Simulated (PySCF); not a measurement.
## Excited-state calculation, with input and output: C4H8O3S

The run: excited-state calculation of C4H8O3S (3-methyl-1,2-oxathiolane 2,2-dioxide). Method and program: TDDFT PBE0/def2-SVPD, vertical, gas phase, core orbitals frozen in the response (PySCF 2.14.0).

The geometry comes from this level: GFN2-xTB. It belongs to a series of runs on one base structure; here: PBE0/def2-SVPD; 3 states; conv 1e-08.

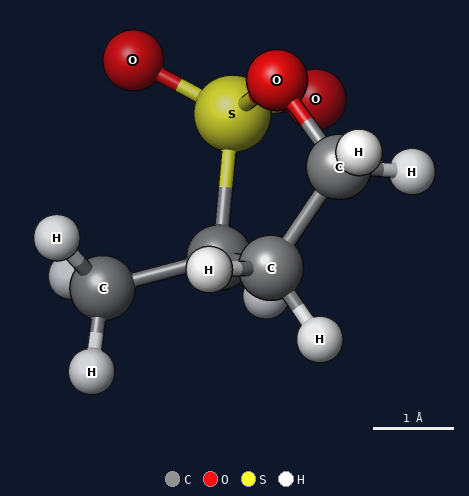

*The input geometry (ball-and-stick view, seen at a tilt).*

Bond lengths as drawn: C–C 1.51 to 1.53 Å, C–H 1.09 to 1.10 Å, C–O 1.41 Å, C–S 1.84 Å and O–S 1.42 to 1.63 Å.

Input file
```
{"job": {"kind": "uv", "xc": "PBE0", "basis": "def2-SVPD", "nstates": 3, "ntriplets": 5, "tda": false, "scf": {"conv": 1e-08}}, "charge": 0, "multiplicity": 1}
C      1.768939    -0.030633    -0.731358
C      0.643566    -0.236658     0.254289
C     -0.527861    -1.055167    -0.263921
C     -1.795256    -0.327306     0.204816
O     -1.585559     1.046793    -0.019789
S     -0.136017     1.389620     0.631139
O      0.429507     2.484704    -0.082117
O     -0.277250     1.507792     2.049339
H      1.394748     0.485713    -1.612057
H      2.547447     0.585572    -0.289628
H      2.200536    -0.984524    -1.030858
H      0.997568    -0.590799     1.220295
H     -0.511993    -1.067420    -1.355367
H     -0.513470    -2.082123     0.099005
H     -1.962921    -0.494499     1.275839
H     -2.679583    -0.622121    -0.361037
```

The first line tells a small driver script what to run in PySCF; the rest is the geometry in Å.

Launched with:
```bash
OMP_NUM_THREADS=1 python <driver script> task.json out
```

Output
```
final grid: 133184 points
cycle   1  E = -779.8580759870  dE =  1.957e+00  |g| = 1.134e+00  |ddm| = 5.962e+00
cycle   2  E = -779.3140091298  dE =  5.441e-01  |g| = 2.052e+00  |ddm| = 3.827e+00
cycle   3  E = -780.0941557923  dE = -7.801e-01  |g| = 2.105e-01  |ddm| = 2.716e+00
cycle   4  E = -780.1025434439  dE = -8.388e-03  |g| = 9.066e-02  |ddm| = 3.775e-01
cycle   5  E = -780.1039648589  dE = -1.421e-03  |g| = 2.868e-02  |ddm| = 1.154e-01
cycle   6  E = -780.1041415516  dE = -1.767e-04  |g| = 5.384e-03  |ddm| = 4.684e-02
cycle   7  E = -780.1041475655  dE = -6.014e-06  |g| = 1.420e-03  |ddm| = 1.107e-02
cycle   8  E = -780.1041479859  dE = -4.204e-07  |g| = 5.100e-04  |ddm| = 2.897e-03
cycle   9  E = -780.1041480232  dE = -3.729e-08  |g| = 2.791e-04  |ddm| = 8.364e-04
cycle  10  E = -780.1041480383  dE = -1.509e-08  |g| = 4.012e-05  |ddm| = 3.415e-04
cycle  11  E = -780.1041480387  dE = -3.697e-10  |g| = 1.119e-05  |ddm| = 1.007e-04
converged SCF energy = -780.1041480387

Static polarisability (au): isotropic 73.053, principal 64.481 76.244 78.435

Singlet excitations
state   eV       nm        f      main configurations
  1   7.9548    155.9   0.00864   H->L 0.85
  2   8.1329    152.4   0.00775   H-1->L 0.86
  3   8.1690    151.8   0.00896   H->L+1 0.83

Triplet excitations (Tamm-Dancoff, eV): 7.6108 7.7861 7.8718 7.9450 8.1115
```

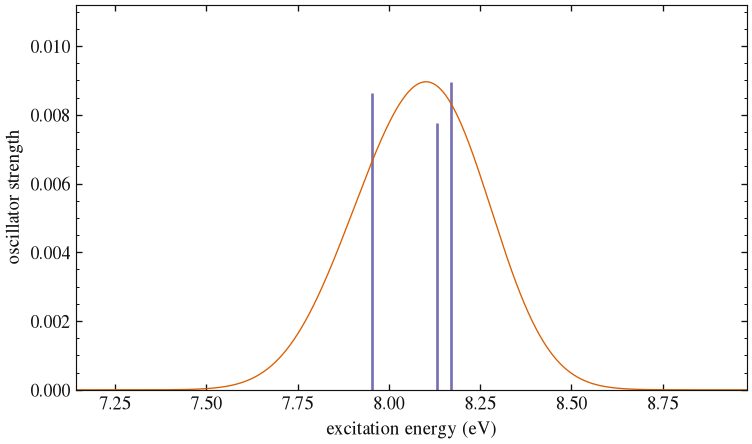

*Computed excitations as sticks (degenerate states added up, dark ones marked on the axis), with a Gaussian envelope of 0.35 eV full width at half maximum, scaled to the tallest.*

Of the 3 states the lowest lies at 7.95 eV (f = 0.009); the strongest line is at 8.17 eV, or 152 nm (f = 0.009).

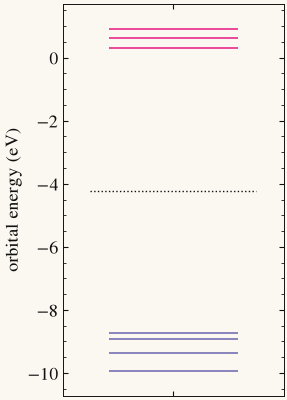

*Orbital energies near the frontier; the dotted line parts filled from empty levels, and levels within 0.02 eV of each other stand side by side.*

Highest filled −8.73 eV, lowest empty 0.29 eV, 9.02 eV apart.

Summary

| quantity | value |
| --- | --- |
| outcome | converged |
| total energy | −780.104148 hartree |
| HOMO | −8.73 eV |
| LUMO | 0.29 eV |
| dipole moment | 5.72 D |
| mean polarisability | 73.05 a.u. |
| lowest singlet excitation | 7.95 eV |
| hardware | 1 CPU thread, shared host |
| wall time | 67 s |
| peak memory | 0.94 GiB |

Notes

Settings chosen away from the usual ones: PBE0/def2-SVPD; 3 states; conv 1e-08.

Hardware used: one thread of Arm Neoverse V1. The machine was shared with other jobs.
